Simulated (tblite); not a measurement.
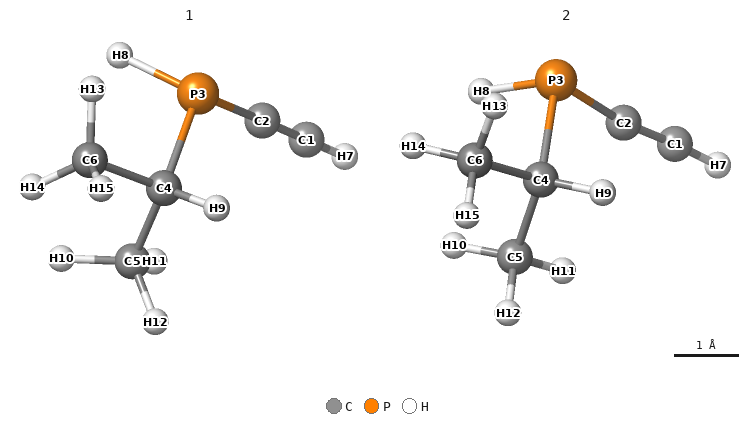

Two geometries of C5H9P, drawn at one scale. One is the start of a relaxation, the other its converged end. Style: ball-and-stick. Shown from a free direction.

Method: GFN2-xTB geometry optimisation, gas phase in tblite 0.8.0. 

> Which one is relaxed?

Structure 2 is the relaxed one. After 79 geometry steps the energy has fallen by 108.4 kJ/mol. H13 moves most after the best rigid fit: 0.84 Å. By element the largest moves are H 0.84 Å, P 0.39 Å, C 0.25 Å. Near-neighbour distances that change, for instance: P3–H8 1.458 → 1.407 Å, C5–H12 1.125 → 1.089 Å, C2–P3 1.800 → 1.765 Å, P3–C4 1.847 → 1.880 Å. Bond angles that change, for instance: C2–P3–C4 113.0° → 98.8°, C2–P3–H8 106.7° → 94.1°, C4–P3–H8 105.7° → 95.0°. Groups turn about C4–C6 by about 40°, C4–C5 by about 40°, P3–C4 by about 20°.

Time and hardware: the GFN2-xTB geometry optimisation behind this (15 atoms in its input) took 0.34 s (wall time) on one thread of Arm Neoverse V2, with a peak memory of 0.18 GiB. The host was shared with other jobs, which can slow a run.
